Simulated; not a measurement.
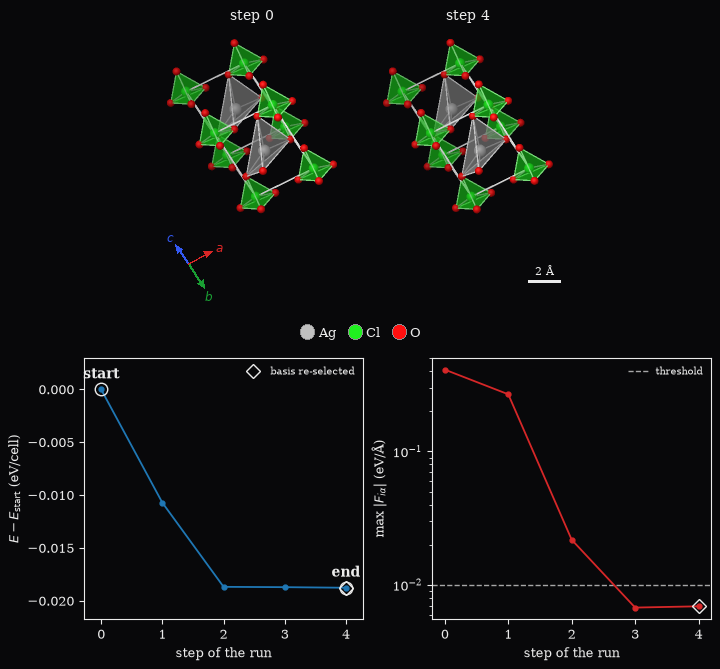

First and last geometry of a relaxation of a crystal of AgClO₄ (set up in I-42m), with the history of the run. Style: polyhedral. Shown: the cell of the calculation, from a free direction.

Case: volume × 0.97, shape and atoms relaxed.

These are results of an electronic-structure code, DFT PBEsol, scalar-relativistic, plane waves, PAW, not measurements.

The input:
```yaml
crystal:
  lattice:
    - [-2.4201041268, 2.4201041268, 3.3905374852]
    - [2.4201041268, -2.4201041268, 3.3905374852]
    - [2.4201041268, 2.4201041268, -3.3905374852]
  atoms:
    - { symbol: Ag, position: [0.5, 0.5, 0.0] }
    - { symbol: Cl, position: [0.0, 0.0, 0.0] }
    - { symbol: O, position: [0.2965497386, 0.2965497386, 0.3420738621] }
    - { symbol: O, position: [0.7034502614, 0.0455241235, 0.0] }
    - { symbol: O, position: [0.9544758765, 0.9544758765, 0.6579261379] }
    - { symbol: O, position: [0.0455241235, 0.7034502614, 0.0] }
basis:
  ecutwfc: 420
kpoints:
  mp_grid: { grid: [8, 8, 8] }
hamiltonian:
  xc: pbesol
scf:
  occupations: { method: gaussian, width: 0.02 }
output:
  forces: true
  stress: true
  eigenvalues: true
  write_density: true
  write_potential: true
  elf: true
  volumetric_format: npy
relax:
  adjacent_minimum: "off"
  f_tol: 0.01
  max_steps: 30
  cell: { stress_tol: 0.1, fix: [volume] }
```

Command:
```bash
dft run input.yaml --threads 2 --pin off --max-ram 5120MiB --backend cpu --events-out ev --progress --plain --runs-dir out
```

**Did the run converge, and what did it change?**

It converged. The energy falls by 18.8 meV per cell of the calculation in 3 accepted moves (4 points after the start). The largest force component goes from 0.41 to 0.0069 eV/Å. The pressure goes from 3.71 to 1.22 GPa. The SCF was repeated once at an unchanged geometry on a basis and grid sized afresh for the cell, which shifted the energy by 0.1 meV per cell of the calculation at most. The largest moves relative to the cell, 0.015 Å, are those of O3, O4, O5 and O6. O4 goes along [−3 −1 0]. Cl and Ag stay in place. The drawn cell changes at constant volume: a = b = c 4.818 → 4.811 Å (−0.1 %), α 119.7° → 119.4°, β 119.7° → 119.4°, γ 90.5° → 91.0°. Some distances before and after: Cl2–O3 1.447 → 1.461 Å. The space group stays I-42m (No. 121).

Cost: the PBEsol fixed-volume relaxation behind this (6 atoms in its input) needed 48 s on 2 threads of Arm Neoverse V2, with a peak memory of 0.42 GiB. The host was shared, and the program was a development build.
